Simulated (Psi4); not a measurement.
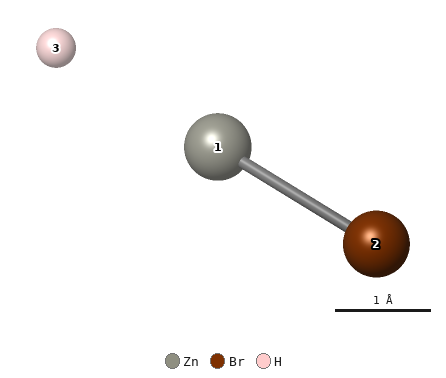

The structure (ball-and-stick view, seen at an oblique angle; atoms are numbered from 1 in the order of the input). Sticks mark near contacts.

**ZnHBr: energy and gradient calculation**

The run: energy and gradient calculation of ZnHBr. Method and program: BHLYP/def2-TZVP, RKS (Psi4 1.11).

A bond length was changed on purpose from its optimised value.

**The input (calc.dat)**
```
memory 1.6 GB

molecule geom {
  Zn     0.412515     0.174683     0.244429
  Br     2.195715     1.015883     1.311129
  H     -1.406500    -0.683300    -0.843500
  symmetry c1
  no_reorient
  no_com
}

set basis def2-TZVP
set reference rks
set puream true
set e_convergence 1e-09
set d_convergence 1e-08
set scf_type pk
set dft_radial_points 99
set dft_spherical_points 590

E, wfn = gradient('bhhlyp', return_wfn=True)
oeprop(wfn, 'DIPOLE', 'WIBERG_LOWDIN_INDICES', 'MULLIKEN_CHARGES', title='BHHLYP')
```

Machine: 1 thread of Intel Xeon (Granite Rapids), 128 GiB of memory available, shared host.

Run as:
```bash
psi4 calc.dat calc.out -n 1
```

**What the program printed**
```
Psi4 1.11 release

gradient() will perform analytic gradient computation.

   => Loading Basis Set <=

    Name: DEF2-TZVP
    Role: ORBITAL
    Keyword: BASIS

         ---------------------------------------------------------
                                   SCF
                              RKS Reference
                        1 Threads,   1525 MiB Core
         ---------------------------------------------------------

  ==> Geometry <==

    Molecular point group: c1
    Full point group: C1

    Geometry (in Angstrom), charge = 0, multiplicity = 1:

       Center              X                  Y                   Z               Mass
    ------------   -----------------  -----------------  -----------------  -----------------
         ZN           0.412515000000     0.174683000000     0.244429000000    63.929142010000
         BR           2.195715000000     1.015883000000     1.311129000000    78.918337600000
         H           -1.406500000000    -0.683300000000    -0.843500000000     1.007825032230

  Running in c1 symmetry.

  Rotational constants: A =   1160.50621  B =      0.02730  C =      0.02730 [cm^-1]
  Rotational constants: A = 34791100.91270  B =    818.55413  C =    818.53487 [MHz]
  Nuclear repulsion =  258.895332281870196

  Charge       = 0
  Multiplicity = 1
  Electrons    = 66
  Nalpha       = 33
  Nbeta        = 33

  ==> Algorithm <==

  SCF Algorithm Type is PK.
  DIIS enabled.
  MOM disabled.
  Fractional occupation disabled.
  Guess Type is SAD.
  Energy threshold   = 1.00e-09
  Density threshold  = 1.00e-08
  Integral threshold = 1.00e-12

  ==> Primary Basis <==

  Basis Set: DEF2-TZVP
    Blend: DEF2-TZVP
    Number of shells: 36
    Number of basis functions: 102
    Number of Cartesian functions: 116
    Spherical Harmonics?: true
    Max angular momentum: 3

  ==> DFT Potential <==

   => LibXC <=

    Version 7.1.2

   => Composite Functional: BHANDHLYP <=

    BHandHLYP Hyb-GGA Exchange-Correlation Functional

    Defined through Gaussian implementation.

    Deriv               =              1
    GGA                 =           TRUE
    Meta                =          FALSE

    Exchange Hybrid     =           TRUE
    MP2 Hybrid          =          FALSE

   => Exchange Functionals <=

    0.5000         Becke 88

   => Exact (HF) Exchange <=

    0.5000               HF

   => Correlation Functionals <=

    1.0000   Lee, Yang & Parr

   => LibXC Density Thresholds  <==

    XC_HYB_GGA_XC_BHANDHLYP:  1.00E-15

   => Molecular Quadrature <=

    Radial Scheme          =       TREUTLER
    Pruning Scheme         =           NONE
    Nuclear Scheme         =       TREUTLER

    Blocking Scheme        =         OCTREE
    BS radius alpha        =              1
    Pruning alpha          =              1
    Radial Points          =             99
    Spherical Points       =            590
    Total Points           =         166161
    Total Blocks           =           1326
    Max Points             =            256
    Max Functions          =             99
    Weights Tolerance      =       1.00E-15

  ==> Integral Setup <==

  Using in-core PK algorithm.
   Calculation information:
      Number of atoms:                   3
      Number of AO shells:              36
      Number of primitives:             82
      Number of atomic orbitals:       116
      Number of basis functions:       102

      Integral cutoff                 1.00e-12
      Number of threads:                 1

  Performing in-core PK
  Using 27599262 doubles for integral storage.
  We computed 182192 shell quartets total.
  Whereas there are 222111 unique shell quartets.

  ==> DiskJK: Disk-Based J/K Matrices <==

    J tasked:                  Yes
    K tasked:                  Yes
    wK tasked:                  No
    Memory [MiB]:              836
    Schwarz Cutoff:          1E-12

  Cached 100.0% of DFT collocation blocks in 0.301 [GiB].

  Minimum eigenvalue in the overlap matrix is 9.5545737578E-03.
  Reciprocal condition number of the overlap matrix is 2.4951830672E-03.
    Using symmetric orthogonalization.

  ==> Pre-Iterations <==

  SCF Guess: Superposition of Atomic Densities via on-the-fly atomic UHF (no occupation information).

   -------------------------
    Irrep   Nso     Nmo
   -------------------------
     A        102     102
   -------------------------
    Total     102     102
   -------------------------

  ==> Iterations <==

                        Total Energy        Delta E     RMS |[F,P]|

   @RKS iter SAD: -4349.09221490134132   -4.34909e+03   0.00000e+00
   @RKS iter   1: -4351.24924820340311   -2.15703e+00   4.12818e-02 DIIS/ADIIS
   @RKS iter   2: -4305.50300969422096    4.57462e+01   8.74085e-02 DIIS/ADIIS
   @RKS iter   3: -4353.42552563439313   -4.79225e+01   2.29525e-02 DIIS/ADIIS
   @RKS iter   4: -4354.05436555799315   -6.28840e-01   3.33965e-03 DIIS/ADIIS
   @RKS iter   5: -4354.08257664298890   -2.82111e-02   8.20606e-04 DIIS/ADIIS
   @RKS iter   6: -4354.08658195565295   -4.00531e-03   2.17863e-04 DIIS/ADIIS
   @RKS iter   7: -4354.08671643587877   -1.34480e-04   3.73214e-05 DIIS
   @RKS iter   8: -4354.08672222904897   -5.79317e-06   1.00301e-05 DIIS
   @RKS iter   9: -4354.08672262618711   -3.97138e-07   1.86205e-06 DIIS
   @RKS iter  10: -4354.08672264898360   -2.27965e-08   4.93470e-07 DIIS
   @RKS iter  11: -4354.08672265154200   -2.55841e-09   1.08106e-07 DIIS
   @RKS iter  12: -4354.08672265161749   -7.54881e-11   1.92308e-08 DIIS
   @RKS iter  13: -4354.08672265161113    6.36646e-12   2.12548e-09 DIIS
  Energy and wave function converged.

  ==> Post-Iterations <==

   Electrons on quadrature grid:
      Ntotal   =   65.9999986489 ; deviation = -1.351e-06

    Orbital Energies [Eh]
    ---------------------

    Doubly Occupied:

       1A   -485.592331     2A   -349.649038     3A    -63.511668
       4A    -57.151660     5A    -57.150343     6A    -57.150343
       7A    -43.102998     8A    -37.925642     9A    -37.925642
      10A    -37.922660    11A     -9.129340    12A     -6.873669
      13A     -6.868760    14A     -6.868760    15A     -5.211770
      16A     -3.533668    17A     -3.533668    18A     -3.529078
      19A     -2.847998    20A     -2.846217    21A     -2.846217
      22A     -2.841773    23A     -2.841773    24A     -0.865927
      25A     -0.685550    26A     -0.685550    27A     -0.682651
      28A     -0.682651    29A     -0.677668    30A     -0.424660
      31A     -0.358948    32A     -0.358948    33A     -0.318975

    Virtual:

      34A     -0.061812    35A     -0.008483    36A     -0.008483
      37A      0.093995    38A      0.144348    39A      0.189939
      40A      0.189939    41A      0.213331    42A      0.234437
      43A      0.234437    44A      0.260562    45A      0.272628
      46A      0.272628    47A      0.315814    48A      0.315814
      49A      0.375276    50A      0.389763    51A      0.389763
      52A      0.526619    53A      0.526619    54A      0.548908
      55A      0.572798    56A      0.984619    57A      1.175699
      58A      1.175699    59A      1.216624    60A      1.216624
      61A      1.260831    62A      1.434470    63A      1.434470
      64A      1.477350    65A      1.477350    66A      1.572373
      67A      1.622940    68A      1.622941    69A      1.627175
      70A      1.627175    71A      1.629723    72A      1.629723
      73A      1.696519    74A      1.719218    75A      1.719218
      76A      1.762399    77A      1.762399    78A      1.803138
      79A      2.097917    80A      2.419743    81A      2.419743
      82A      2.454725    83A      2.686533    84A      3.850555
      85A      4.144387    86A      4.144390    87A      4.209498
      88A      4.209498    89A      4.237923    90A      4.923237
      91A      4.923237    92A      4.991562    93A      4.991562
      94A      5.168122    95A      6.638534    96A      6.638534
      97A      6.643329    98A      6.643330    99A      6.651900
     100A      6.651900   101A      6.688388   102A      7.608739

    Final Occupation by Irrep:
              A
    DOCC [    33 ]
    NA   [    33 ]
    NB   [    33 ]

  @RKS Final Energy: -4354.08672265161113

   => Energetics <=

    Nuclear Repulsion Energy =            258.8953322818701963
    One-Electron Energy =               -6582.1148433838461642
    Two-Electron Energy =                2052.1857993523735786
    DFT Exchange-Correlation Energy =     -83.0530109020089498
    Empirical Dispersion Energy =           0.0000000000000000
    VV10 Nonlocal Energy =                  0.0000000000000000
    Total Energy =                      -4354.0867226516111259

Computation Completed

Properties will be evaluated at   0.000000,   0.000000,   0.000000 [a0]

Properties computed using the SCF density matrix

 Multipole Moments:

 ------------------------------------------------------------------------------------
     Multipole            Electronic (a.u.)      Nuclear  (a.u.)        Total (a.u.)
 ------------------------------------------------------------------------------------

 L = 1.  Multiply by 2.5417464519 to convert [e a0] to [Debye]
 Dipole X            :       -166.0338094          165.9538114           -0.0799981
 Dipole Y            :        -75.8405603           75.8027636           -0.0377968
 Dipole Z            :        -99.0297041           98.9817474           -0.0479567
 Magnitude           :                                                    0.1006386

 ------------------------------------------------------------------------------------

	total time  =          5 seconds =       0.08 minutes

         ------------------------------------------------------------
                                   SCF GRAD
         ------------------------------------------------------------

  ==> Geometry <==

    Molecular point group: c1
    Full point group: C1

    Geometry (in Angstrom), charge = 0, multiplicity = 1:

       Center              X                  Y                   Z               Mass
    ------------   -----------------  -----------------  -----------------  -----------------
         ZN           0.412515000000     0.174683000000     0.244429000000    63.929142010000
         BR           2.195715000000     1.015883000000     1.311129000000    78.918337600000
         H           -1.406500000000    -0.683300000000    -0.843500000000     1.007825032230

  Nuclear repulsion =  258.895332281870196

  ==> Basis Set <==

  Basis Set: DEF2-TZVP
    Blend: DEF2-TZVP
    Number of shells: 36
    Number of basis functions: 102
    Number of Cartesian functions: 116
    Spherical Harmonics?: true
    Max angular momentum: 3

  ==> DirectJKGrad: Integral-Direct SCF Gradients <==

    Gradient:                    1
    J tasked:                  Yes
    K tasked:                  Yes
    wK tasked:                  No
    Integrals threads:           1
    Schwarz Cutoff:          1E-12

  ==> DFT Potential <==

   => LibXC <=

    Version 7.1.2

   => Composite Functional: BHANDHLYP <=

    BHandHLYP Hyb-GGA Exchange-Correlation Functional

    Defined through Gaussian implementation.

    Deriv               =              1
    GGA                 =           TRUE
    Meta                =          FALSE

    Exchange Hybrid     =           TRUE
    MP2 Hybrid          =          FALSE

   => Exchange Functionals <=

    0.5000         Becke 88

   => Exact (HF) Exchange <=

    0.5000               HF

   => Correlation Functionals <=

    1.0000   Lee, Yang & Parr

   => LibXC Density Thresholds  <==

    XC_HYB_GGA_XC_BHANDHLYP:  1.00E-15

   => Molecular Quadrature <=

    Radial Scheme          =       TREUTLER
    Pruning Scheme         =           NONE
    Nuclear Scheme         =       TREUTLER

    Blocking Scheme        =         OCTREE
    BS radius alpha        =              1
    Pruning alpha          =              1
    Radial Points          =             99
    Spherical Points       =            590
    Total Points           =         166161
    Total Blocks           =           1326
    Max Points             =            256
    Max Functions          =             99
    Weights Tolerance      =       1.00E-15

  -Total Gradient:
     Atom            X                  Y                   Z
    ------   -----------------  -----------------  -----------------
       1        0.046975570683     0.022156496512     0.028094284467
       2       -0.002867317634    -0.001352184201    -0.001714458752
       3       -0.044112598180    -0.020806362579    -0.026382425815

	total time  =          6 seconds =       0.10 minutes

Properties will be evaluated at   0.000000,   0.000000,   0.000000 [a0]

Properties computed using the BHHLYP density matrix

 Multipole Moments:

 ------------------------------------------------------------------------------------
     Multipole            Electronic (a.u.)      Nuclear  (a.u.)        Total (a.u.)
 ------------------------------------------------------------------------------------

 L = 1.  Multiply by 2.5417464519 to convert [e a0] to [Debye]
 Dipole X            :       -166.0338094          165.9538114           -0.0799981
 Dipole Y            :        -75.8405603           75.8027636           -0.0377968
 Dipole Z            :        -99.0297041           98.9817474           -0.0479567
 Magnitude           :                                                    0.1006386

 ------------------------------------------------------------------------------------
  Mulliken Charges: (a.u.)
   Center  Symbol    Alpha    Beta     Spin     Total
       1    ZN    14.77368 14.77368  0.00000  0.45263
       2    BR    17.66245 17.66245  0.00000 -0.32491
       3     H     0.56386  0.56386  0.00000 -0.12772

   Total alpha = 33.00000, Total beta = 33.00000, Total charge =  0.00000

  Wiberg Bond Indices using Orthogonal Lowdin Orbitals:

  Irrep: 1 Size: 3 x 3

                 1                   2                   3

    1     0.00000000000000     1.75320836087795     0.93562868874284
    2     1.75320836087795     0.00000000000000     0.05722170323243
    3     0.93562868874284     0.05722170323243     0.00000000000000

  Atomic Valences:

 #  #
 Irrep: 1
      1:    2.688837049620793
      2:    1.810430064110383
      3:    0.992850391975266

    Psi4 run time: 0:00:11.13
```

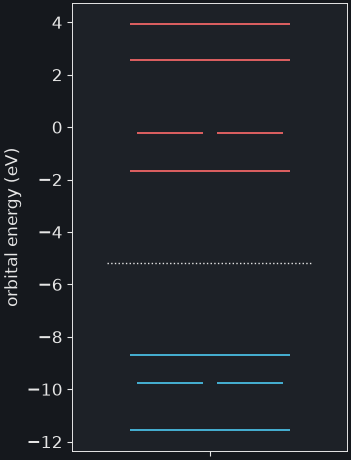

Orbital energies near the frontier; the dotted line parts filled from empty levels, and levels within 0.02 eV of each other stand side by side. Highest filled −8.68 eV, lowest empty −1.68 eV, 7.00 eV apart.

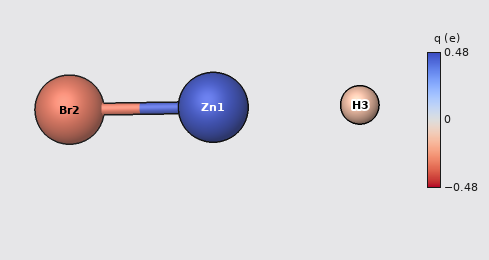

Mulliken charges, as the colour of each atom (ball-and-stick view, seen at a tilt; atoms are numbered from 1 in the order of the input). By element: Zn +0.45, Br −0.32 and H −0.13 e.

**Key numbers**

- outcome: converged
- total energy: −4354.086723 hartree
- basis functions: 102
- largest force: 3.036 eV/Å
- HOMO: −8.68 eV
- LUMO: −1.68 eV
- dipole moment: 0.26 D
- wall time: 12 s
- peak memory: 0.77 GiB
